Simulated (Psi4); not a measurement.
**SiH4: excited-state calculation (part 1 of 2)**

- system: SiH4
- method: EOM-CC2/aug-cc-pVDZ, RHF (Psi4 1.11)

The geometry comes from this level: PBE0-D4/def2-TZVP.

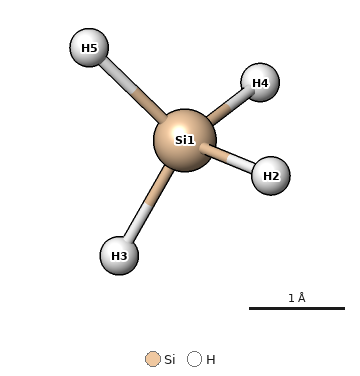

Fig. 1: The input geometry (ball-and-stick view, seen at a tilt; atoms are numbered from 1 in the order of the input).

## Input (input.inp)
```
memory 1600 mb

molecule mol {
  0 1
  Si     0.000000     0.000000    -0.000100
  H      0.967600    -0.688400     0.890900
  H     -1.331000     0.044900     0.656000
  H     -0.105100    -0.740300    -1.282600
  H      0.468500     1.383800    -0.264200
  units angstrom
  symmetry c1
}

set puream true
set scf_type pk
set num_frozen_docc 5
set roots_per_irrep [3]

e, wfn = energy("eom-cc2/aug-cc-pVDZ", return_wfn=True)
```

Machine: 1 thread of Intel Xeon @ 2.50GHz (Skylake/Cascade Lake), 16 GiB of memory available, shared host.

Launch command:
```bash
psi4 -n 1 input.inp input.out
```

## Output
```
Psi4 1.11 release

   => Loading Basis Set <=

    Name: AUG-CC-PVDZ
    Role: ORBITAL
    Keyword: BASIS

         ---------------------------------------------------------
                                   SCF
                              RHF Reference
                        1 Threads,   1525 MiB Core
         ---------------------------------------------------------

  ==> Geometry <==

    Molecular point group: c1
    Full point group: C1

    Geometry (in Angstrom), charge = 0, multiplicity = 1:

       Center              X                  Y                   Z               Mass
    ------------   -----------------  -----------------  -----------------  -----------------
         SI           0.000000000000     0.000000000000    -0.000015743219    27.976926534650
         H            0.967600000000    -0.688400000000     0.890984256781     1.007825032230
         H           -1.331000000000     0.044900000000     0.656084256781     1.007825032230
         H           -0.105100000000    -0.740300000000    -1.282515743219     1.007825032230
         H            0.468500000000     1.383800000000    -0.264115743219     1.007825032230

  Running in c1 symmetry.

  Rotational constants: A =      2.84607  B =      2.84604  C =      2.84571 [cm^-1]
  Rotational constants: A =  85323.15486  B =  85321.99254  C =  85312.20167 [MHz]
  Nuclear repulsion =   21.270588269772578

  Charge       = 0
  Multiplicity = 1
  Electrons    = 18
  Nalpha       = 9
  Nbeta        = 9

  ==> Algorithm <==

  SCF Algorithm Type is PK.
  DIIS enabled.
  MOM disabled.
  Fractional occupation disabled.
  Guess Type is SAD.
  Energy threshold   = 1.00e-08
  Density threshold  = 1.00e-08
  Integral threshold = 1.00e-12

  ==> Primary Basis <==

  Basis Set: AUG-CC-PVDZ
    Blend: AUG-CC-PVDZ
    Number of shells: 31
    Number of basis functions: 63
    Number of Cartesian functions: 65
    Spherical Harmonics?: true
    Max angular momentum: 2

  ==> Integral Setup <==

  Using in-core PK algorithm.
   Calculation information:
      Number of atoms:                   5
      Number of AO shells:              31
      Number of primitives:             81
      Number of atomic orbitals:        65
      Number of basis functions:        63

      Integral cutoff                 1.00e-12
      Number of threads:                 1

  Performing in-core PK
  Using 4066272 doubles for integral storage.
  We computed 123256 shell quartets total.
  Whereas there are 123256 unique shell quartets.

  ==> DiskJK: Disk-Based J/K Matrices <==

    J tasked:                  Yes
    K tasked:                  Yes
    wK tasked:                  No
    Memory [MiB]:             1144
    Schwarz Cutoff:          1E-12

  Minimum eigenvalue in the overlap matrix is 3.2980460689E-04.
  Reciprocal condition number of the overlap matrix is 4.2686342232E-05.
    Using symmetric orthogonalization.

  ==> Pre-Iterations <==

  SCF Guess: Superposition of Atomic Densities via on-the-fly atomic UHF (no occupation information).

   -------------------------
    Irrep   Nso     Nmo
   -------------------------
     A         63      63
   -------------------------
    Total      63      63
   -------------------------

  ==> Iterations <==

                        Total Energy        Delta E     RMS |[F,P]|

   @RHF iter SAD:  -290.72876810618516   -2.90729e+02   0.00000e+00
   @RHF iter   1:  -291.21622090542326   -4.87453e-01   2.02836e-03 DIIS/ADIIS
   @RHF iter   2:  -291.24024259750422   -2.40217e-02   6.35123e-04 DIIS/ADIIS
   @RHF iter   3:  -291.24304350743938   -2.80091e-03   1.54871e-04 DIIS/ADIIS
   @RHF iter   4:  -291.24323883782949   -1.95330e-04   1.58504e-05 DIIS
   @RHF iter   5:  -291.24324041409449   -1.57626e-06   1.76152e-06 DIIS
   @RHF iter   6:  -291.24324043397985   -1.98854e-08   1.44752e-07 DIIS
   @RHF iter   7:  -291.24324043409348   -1.13630e-10   1.00636e-08 DIIS
   @RHF iter   8:  -291.24324043409393   -4.54747e-13   8.11739e-10 DIIS
  Energy and wave function converged.

  ==> Post-Iterations <==

    Orbital Energies [Eh]
    ---------------------

    Doubly Occupied:

       1A    -68.785593     2A     -6.133693     3A     -4.239721
       4A     -4.239721     5A     -4.239720     6A     -0.732100
       7A     -0.484289     8A     -0.484265     9A     -0.484247

    Virtual:

      10A      0.037219    11A      0.060873    12A      0.060875
      13A      0.060876    14A      0.090749    15A      0.090750
      16A      0.090751    17A      0.166405    18A      0.191407
      19A      0.191421    20A      0.191432    21A      0.199814
      22A      0.199817    23A      0.288990    24A      0.361364
      25A      0.361374    26A      0.361377    27A      0.381024
      28A      0.381026    29A      0.381035    30A      0.443863
      31A      0.443870    32A      0.443882    33A      0.502157
      34A      0.502164    35A      0.580848    36A      0.580853
      37A      0.580855    38A      0.618778    39A      0.660262
      40A      0.660283    41A      0.660300    42A      0.739221
      43A      0.843883    44A      0.843903    45A      0.985611
      46A      0.985620    47A      0.985637    48A      1.093166
      49A      1.362439    50A      1.362458    51A      1.362484
      52A      1.789288    53A      1.789291    54A      1.789298
      55A      1.997096    56A      1.997152    57A      1.997218
      58A      2.139050    59A      2.139079    60A      2.151322
      61A      2.302907    62A      2.302946    63A      2.303007

    Final Occupation by Irrep:
              A
    DOCC [     9 ]
    NA   [     9 ]
    NB   [     9 ]

  @RHF Final Energy:  -291.24324043409393

   => Energetics <=

    Nuclear Repulsion Energy =             21.2705882697725777
    One-Electron Energy =                -445.3809592802421662
    Two-Electron Energy =                 132.8671305763756152
    Total Energy =                       -291.2432404340939911

Computation Completed

Properties will be evaluated at   0.000000,   0.000000,   0.000000 [a0]

Properties computed using the SCF density matrix

 Multipole Moments:

 ------------------------------------------------------------------------------------
     Multipole            Electronic (a.u.)      Nuclear  (a.u.)        Total (a.u.)
 ------------------------------------------------------------------------------------

 L = 1.  Multiply by 2.5417464519 to convert [e a0] to [Debye]
 Dipole X            :         -0.0000016            0.0000000           -0.0000016
 Dipole Y            :         -0.0000096            0.0000000           -0.0000096
 Dipole Z            :         -0.0006435            0.0004094           -0.0002342
 Magnitude           :                                                    0.0002344

 ------------------------------------------------------------------------------------

	total time  =          2 seconds =       0.03 minutes
 MINTS: Wrapper to libmints.

   Calculation information:
      Number of threads:                 1
      Number of atoms:                   5
      Number of AO shells:              31
      Number of SO shells:              31
      Number of primitives:             81
      Number of atomic orbitals:        65
      Number of basis functions:        63

      Number of irreps:                  1
      Integral cutoff                 1.00e-12
      Number of functions per irrep: [  63 ]

 OEINTS: Overlap, kinetic, potential, dipole, and quadrupole integrals
         stored in file 35.

      Computing two-electron integrals...done
      Computed 1967318 non-zero two-electron integrals.
        Stored in file 33.

	Wfn Parameters:
	--------------------
	Wavefunction         = CC2
	Number of irreps     = 1
	Number of MOs        = 63
	Number of active MOs = 58
	AO-Basis             = NONE
	Semicanonical        = false
	Reference            = RHF
	Print Level          = 1

	IRREP	# MOs	# FZDC	# DOCC	# SOCC	# VIRT	# FZVR
	-----	-----	------	------	------	------	------
	 A	   63	    5	    4	    0	    54	    0
	Transforming integrals...
	IWL integrals will be deleted.
	(OO|OO)...
	Presorting SO-basis two-electron integrals.
	Sorting File: SO Ints (nn|nn) nbuckets = 1
	Constructing frozen core operators
	Starting first half-transformation.
	Sorting half-transformed integrals.
	First half integral transformation complete.
	Starting second half-transformation.
	Two-electron integral transformation complete.
	(OO|OV)...
	Starting second half-transformation.
	Two-electron integral transformation complete.
	(OO|VV)...
	Starting second half-transformation.
	Two-electron integral transformation complete.
	(OV|OO)...
	Starting first half-transformation.
	Sorting half-transformed integrals.
	First half integral transformation complete.
	Starting second half-transformation.
	Two-electron integral transformation complete.
	(OV|OV)...
	Starting second half-transformation.
	Two-electron integral transformation complete.
	(OV|VV)...
	Starting second half-transformation.
	Two-electron integral transformation complete.
	(VV|OO)...
	Starting first half-transformation.
	Sorting half-transformed integrals.
	First half integral transformation complete.
	Starting second half-transformation.
	Two-electron integral transformation complete.
	(VV|OV)...
	Starting second half-transformation.
	Two-electron integral transformation complete.
	(VV|VV)...
	Starting second half-transformation.
	Two-electron integral transformation complete.
	Frozen core energy     =   -299.42835970171581

	Size of irrep 0 of <ab|cd> integrals:      8.503 (MW) /     68.024 (MB)
	Total:                                     8.503 (MW) /     68.024 (MB)

	Size of irrep 0 of <ia|bc> integrals:      0.630 (MW) /      5.039 (MB)
	Total:                                     0.630 (MW) /      5.039 (MB)

	Size of irrep 0 of tijab amplitudes:       0.047 (MW) /      0.373 (MB)
	Total:                                     0.047 (MW) /      0.373 (MB)

	Nuclear Rep. energy          =     21.27058826977258
	SCF energy                   =   -291.24324043409393
	One-electron energy          =    -21.80113497132725
	Two-electron energy          =      8.71566596917631
	Reference energy             =   -291.24324043409416

	total time  =          2 seconds =       0.03 minutes
            **************************
            *                        *
            *        CCENERGY        *
            *                        *
            **************************

    Nuclear Rep. energy (wfn)     =   21.270588269772578
    SCF energy          (wfn)     = -291.243240434093934
    Reference energy    (file100) = -291.243240434094162

    Input parameters:
    -----------------
    Wave function   =     CC2
    Reference wfn   =     RHF
    Brueckner       =     No
    Memory (Mbytes) =     1600.0
    Maxiter         =     50
    R_Convergence   =     1.0e-07
    E_Convergence   =     1.0e-06
    Restart         =     Yes
    DIIS            =     Yes
    AO Basis        =     NONE
    ABCD            =     NEW
    Cache Level     =     2
    Cache Type      =     LOW
    Print Level     =     1
    Num. of threads =     1
    # Amps to Print =     10
    Print MP2 Amps? =     No
    Analyze T2 Amps =     No
    Print Pair Ener =     No
    Local CC        =     No
    SCS-MP2         =     False
    SCSN-MP2        =     False
    SCS-CCSD        =     False

MP2 correlation energy -0.1217352404922350
                Solving CC Amplitude Equations
                ------------------------------
  Iter             Energy              RMS        T1Diag      D1Diag    New D1Diag    D2Diag
  ----     ---------------------    ---------   ----------  ----------  ----------   --------
     0        -0.121735240492235    0.000e+00    0.000000    0.000000    0.000000    0.111517
     1        -0.121737956298423    1.614e-02    0.005706    0.008869    0.008869    0.111517
     2        -0.122345688447968    5.664e-03    0.007658    0.011952    0.011952    0.112416
     3        -0.122463444934268    2.035e-03    0.008723    0.013668    0.013668    0.112608
     4        -0.122452466537142    2.696e-04    0.008771    0.013763    0.013763    0.112603
     5        -0.122452681362182    4.888e-05    0.008781    0.013785    0.013785    0.112604
     6        -0.122452793620687    8.989e-06    0.008782    0.013786    0.013786    0.112604
     7        -0.122452794952348    1.192e-06    0.008782    0.013786    0.013786    0.112604
     8        -0.122452794791323    2.515e-07    0.008782    0.013786    0.013786    0.112604
     9        -0.122452794753202    2.995e-08    0.008782    0.013786    0.013786    0.112604

    Iterations converged.
```

Time and hardware: the Psi4 run behind this (5 atoms in its input) took 11 s of wall time on one thread of Intel Xeon Platinum 8175M (Skylake/Cascade Lake). The machine was shared, so the time is rough.
